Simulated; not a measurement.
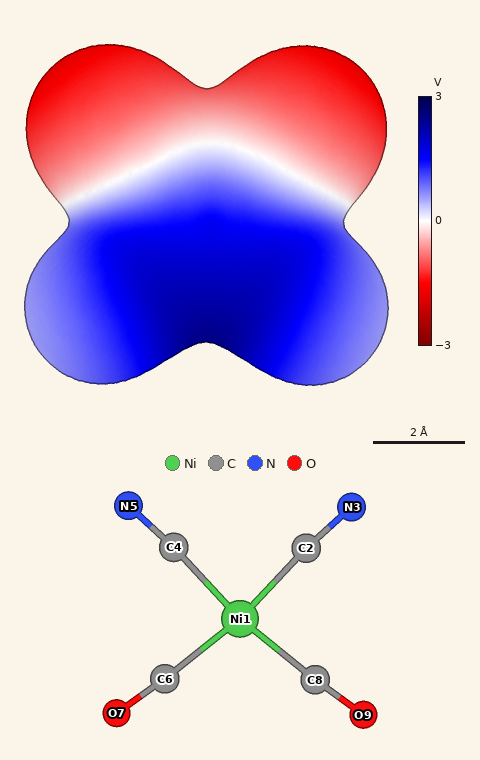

Figure 1: C₄N₂NiO₂. The molecular electrostatic potential painted on the density surface at 0.001 e/bohr³, seen across its widest extent; red is negative and blue positive. The bare structure is drawn below in the same view.

Geometry: PBE0-D4/def2-SVP; not at a stationary point (largest force 0.9 eV/Å).

Method: RKS PBE0-D4/def2-TZVP.

Input

```
crystal:
  periodic: [false, false, false]
  atoms:
    - {symbol: Ni, position_ang: [-0.082872, -0.082870, 0.000745]}
    - {symbol: C, position_ang: [1.755894, -0.016626, -0.028061]}
    - {symbol: N, position_ang: [2.917187, -0.067307, -0.047153]}
    - {symbol: C, position_ang: [-0.016676, 1.756079, 0.013875]}
    - {symbol: N, position_ang: [-0.067352, 2.917485, 0.023888]}
    - {symbol: C, position_ang: [-1.899584, 0.112091, 0.030598]}
    - {symbol: O, position_ang: [-3.010927, 0.292075, 0.049112]}
    - {symbol: C, position_ang: [0.112153, -1.899745, -0.015940]}
    - {symbol: O, position_ang: [0.292178, -3.011181, -0.027053]}
basis:
  gaussian: {orbitals: def2-TZVP, initial_orbitals: start.molden}
hamiltonian: {xc: pbe0, dispersion: d4}
scf: {omitted_lower_state_checks: [starts]}
output: {forces: true, orbitals: {seedname: orbitals}}
```

Command:

```sh
dft run in.yaml --threads 4 --pin off --events-out ev --progress --plain --max-ram 8704MiB
```

### Where is the surface potential most negative and most positive?

The most negative region (about −1.7 V) lies over N3 and N5, the most positive (about +2.4 V) over Ni1, C6 and C8.

Cost: the PBE0-D4/def2-TZVP single point behind this (9 atoms in its input) took 18 s of wall time on 4 threads of Arm Neoverse N1. The host was shared, and the program was a development build.
